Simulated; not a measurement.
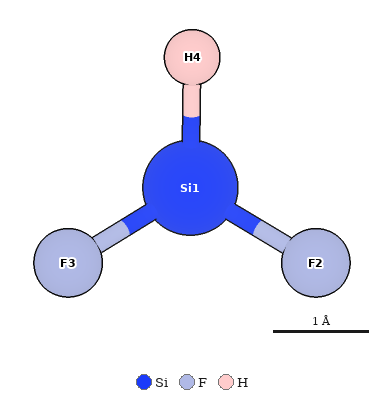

**Figure 1.** The structure as given in the input (ball-and-stick view, seen on its broad side; atoms are numbered from 1 in the order of the input). Bond lengths as drawn: F–Si 1.62 Å and H–Si 1.50 Å.

**Single-point calculation of SiHF2**

- system: SiHF2, multiplicity 2
- method: PBE0/def2-TZVP, UKS, dispersion D4

The geometry was optimised with B3LYP/def2-SVP.

## Input file
```yaml
basis:
  gaussian:
    orbitals: def2-TZVP
crystal:
  periodic: [false, false, false]
  atoms:
    - symbol: Si
      position_ang: [0.179484, -0.230629, 0.248435]
    - symbol: F
      position_ang: [1.616749, -0.941662, -0.001404]
    - symbol: F
      position_ang: [-0.941868, -1.403271, 0.214208]
    - symbol: H
      position_ang: [0.190935, 0.353163, 1.632760]
magnetization:
  spin_polarized: true
  initial_magnetization: 1
hamiltonian:
  xc: pbe0
  dispersion: d4
```

Run as:
```bash
dft run run.yaml --threads 1 --pin off --max-ram 3480MiB --events-out events.jsonl --progress --plain --runs-dir runs
```

## What the program printed
```
Functional definition: PBE0
  name "PBE0"
  parameter a = 0.25
  parameter kappa = 0.804
  parameter beta = 0.06672455060314922
  exchange = (1 - a)*pbe_x(kappa = kappa, mu = beta*pi^2/3) + a*exact_x
  correlation = pbe_c(beta = beta)
624 factors; their error is unknown
mean field evaluation 1: about -13320.9862 eV, gradient 3.0e1 eV
mean field evaluation 2: about -13316.4226 eV, gradient 5.1e1 eV
mean field evaluation 4: about -13323.6252 eV, gradient 3.8e-1 eV
mean field evaluation 8: about -13323.6827 eV, gradient 9.3e-3 eV
mean field -13323.68268230 eV, -489.6363074579 hartree, gradient 1.7e-5 eV, S^2 0.752210; 0 other end points of the search recorded, 0 dependent functions left out
reference -13323.68270588 eV, -489.6363083246 hartree; 17, 16 occupied and 88, 89 virtual orbitals, 624 factors
Total energy: -13323.72164688 eV, -489.6377393799 hartree
```

## Results in brief

```json
{"quantity": "outcome", "value": "converged"}
{"quantity": "total energy", "value": "−489.637739 hartree"}
{"quantity": "SCF energy", "value": "−489.636308 hartree"}
{"quantity": "dispersion energy", "value": "−0.001431 hartree"}
{"quantity": "basis functions", "value": "105"}
{"quantity": "⟨S²⟩", "value": "0.752"}
{"quantity": "SCF solution under orbital rotations", "value": "stable"}
{"quantity": "hardware", "value": "1 thread of Arm Neoverse V2, 24 GiB of memory available, shared host"}
{"quantity": "wall time", "value": "2.5 s"}
{"quantity": "peak memory", "value": "0.17 GiB"}
```
